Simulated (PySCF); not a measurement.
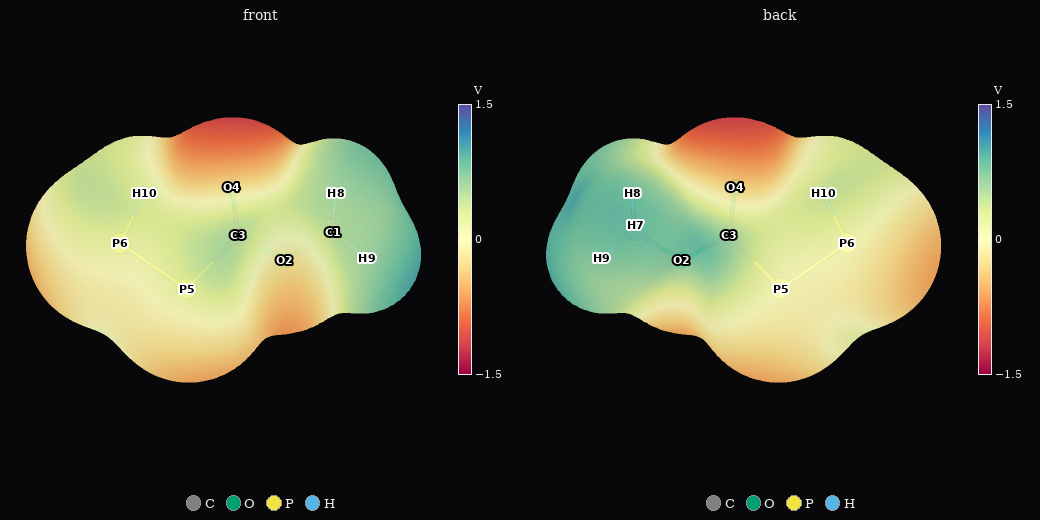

The picture shows: C2H4O2P2 (SMILES [H]/P=P\C(=O)OC). The molecular electrostatic potential painted on the density surface at 0.001 e/bohr³, seen from the front and from behind; red is negative and blue positive.

Geometry: GFN2-xTB, dihedral held.

Method: PBE0/pcSseg-1, SCF density, gas phase, non-relativistic (PySCF 2.14.0).

```xyz
10

C    -1.8306   -0.5458    0.2282
O    -0.7676    0.0812   -0.4817
C     0.4470    0.0141    0.0511
O     0.6890   -0.1952    1.2133
P     1.6728    0.0332   -1.3432
P     3.4195   -0.1828   -0.3298
H    -1.6450   -1.6190    0.2939
H    -1.9177   -0.1344    1.2362
H    -2.7335   -0.3488   -0.3437
H     2.8662   -0.1458    0.9619
```

### Which sites attract a positive test charge, and which a negative one?

A positive charge is drawn to the negative regions and a negative charge to the positive ones. The most negative region (about −1.1 V, or −25 kcal/mol for a unit charge) lies over O4, the most positive (about +1.0 V, or +23 kcal/mol for a unit charge) over C1 and H9. O4 is a likely acceptor of a hydrogen bond.

Cost: the PBE0/pcSseg-1 NMR shielding run behind this (10 atoms in its input) took 16 s of wall time on one thread (processor not recorded).
